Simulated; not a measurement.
# Single-point calculation of GeH$_{3}$

The run: single-point calculation of GeH$_{3}$, multiplicity 2. Method and program: B3LYP/def2-TZVP, UKS.

The geometry was optimised with B3LYP/def2-SVP.

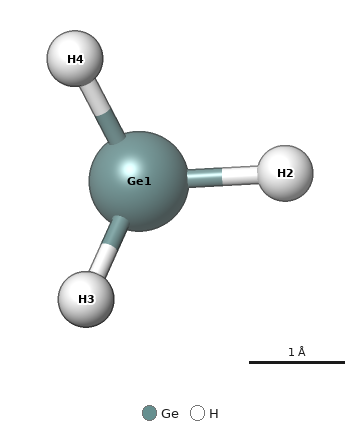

The structure as given in the input (ball-and-stick view, seen at an oblique angle; atoms are numbered from 1 in the order of the input). Sticks mark near contacts.

### Input file
```yaml
crystal:
  periodic: [false, false, false]
  atoms:
    - symbol: Ge
      position_ang: [-0.241372, 0.455791, -0.274677]
    - symbol: H
      position_ang: [-1.492797, -0.034443, -1.042002]
    - symbol: H
      position_ang: [0.794307, 1.063568, -1.250974]
    - symbol: H
      position_ang: [-0.635738, 1.484184, 0.812552]
basis:
  gaussian:
    orbitals: def2-TZVP
magnetization:
  spin_polarized: true
  initial_magnetization: 1
hamiltonian:
  xc: {name: B3LYP}
```

Launch command:
```bash
dft run job.yaml --threads 1 --pin off --max-ram 3480MiB --events-out events.jsonl --progress --plain --runs-dir runs
```

### Log
```
Functional definition: B3LYP
  name "B3LYP"
  parameter a0 = 0.2
  parameter ax = 0.72
  parameter ac = 0.81
  exchange = (1 - a0 - ax)*slater_x + ax*b88_x + a0*exact_x
  correlation = (1 - ac)*vwn_rpa_c + ac*lyp_c
521 factors; their error is unknown
mean field evaluation 1: about -56566.3215 eV, gradient 1.3e1 eV
mean field evaluation 2: about -56566.5617 eV, gradient 1.2e1 eV
mean field evaluation 4: about -56566.7711 eV, gradient 2.3e-1 eV
mean field evaluation 8: about -56566.9869 eV, gradient 6.1e-3 eV
mean field -56566.98687282 eV, -2078.7984250955 hartree, gradient 6.5e-5 eV, S^2 0.751239; 0 other end points of the search recorded, 0 dependent functions left out
reference -56566.98706951 eV, -2078.7984323234 hartree; 18, 17 occupied and 48, 49 virtual orbitals, 521 factors
Total energy: -56566.98706951 eV, -2078.7984323234 hartree
```

### Summary

| quantity | value |
| --- | --- |
| outcome | converged |
| total energy | −2078.798432 hartree |
| basis functions | 66 |
| ⟨S²⟩ | 0.751 |
| SCF solution under orbital rotations | stable |
| hardware | 1 thread of Intel Xeon (Granite Rapids), 32 GiB of memory available, shared host |
| wall time | 0.72 s |
| peak memory | 0.13 GiB |
